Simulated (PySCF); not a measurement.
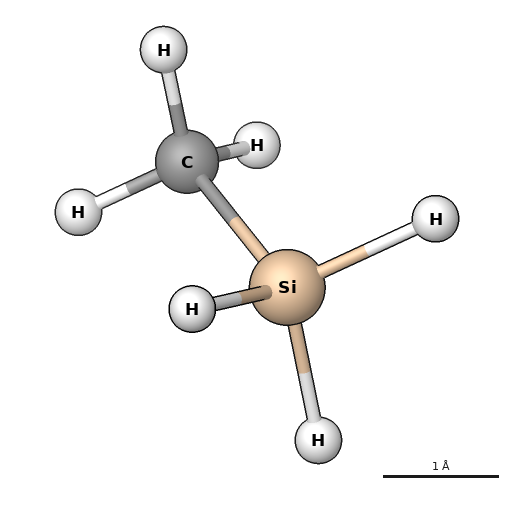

(Drawn from a calculation with PySCF.)

Ball-and-stick drawing of a structure.

What does the picture show?

The molecule is CH6Si. The point group is C3v. Coordination: 1 Si tetrahedral; 1 C tetrahedral.

Timing: the PBE0-D4/def2-TZVP relaxation behind this (8 atoms in its input) took 9.3 s (wall time) on 4 threads of Arm Neoverse V2. The host was shared with other jobs.
